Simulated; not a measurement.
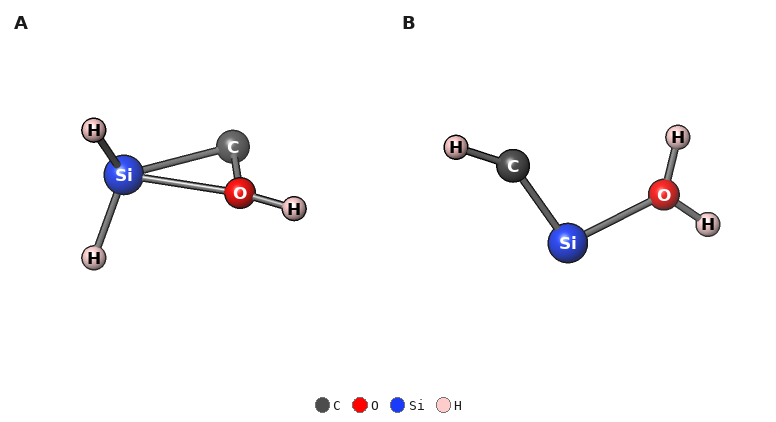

2 stationary structures of one formula. State: charge +1, singlet. Geometries: PBE-D4/def2-SVP. Electronic energies: PBE-D4/def2-SVP, without zero-point energy. No frequency run is at hand to confirm each as a minimum.

### Which structure is the most stable?

B is lowest (Cs); A lies 0.545 eV above it (Cs).

Timing: of two timed runs behind this (inputs of 6 atoms), the shorter took 29 s of wall time and the longer 76 s, on 2 threads of AMD EPYC. The hosts were shared, and the program was a development build.
